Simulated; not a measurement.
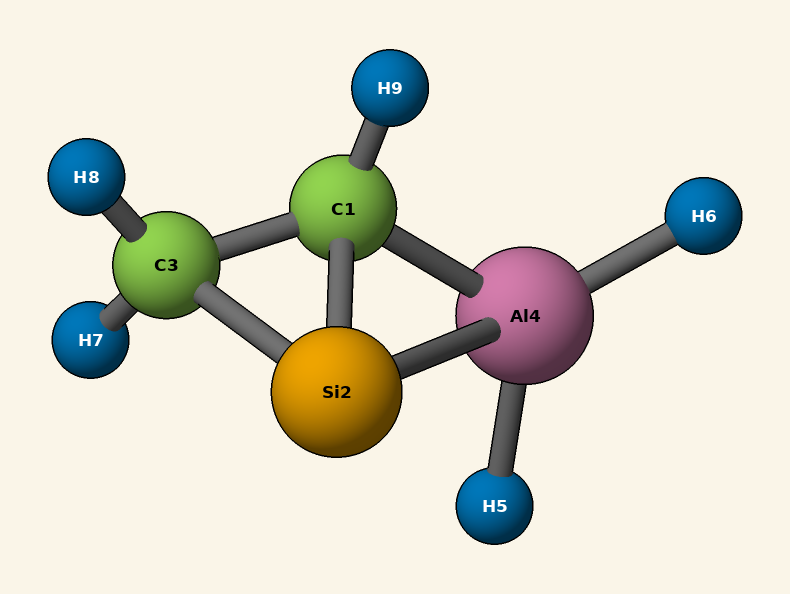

The questions are on Mulliken charges. The computed structure is the end point of a PBE0-D4/def2-TZVP optimisation. No frequency run is at hand to confirm it as a minimum. Properties computed with RKS PBE0-D4/def2-TZVP.

Which atom carries the highest charge (most positive or least negative)?

Answer. Al4 (0.29 e).

And the lowest?

Answer. C1 (−0.35 e).

List the Mulliken charges.

```csv
atom,value (e)
C1,−0.35
Si2,0.16
C3,−0.32
Al4,0.29
H5,−0.10
H6,−0.10
H7,0.14
H8,0.13
H9,0.15
```

Mulliken values depend strongly on the basis set and can even reverse the polarity of a bond.

Timing: the PBE0-D4/def2-TZVP run behind this (9 atoms in its input) took 47 s (wall time) on 2 threads of Arm Neoverse V2. The host was shared with other jobs. The program was a development build.
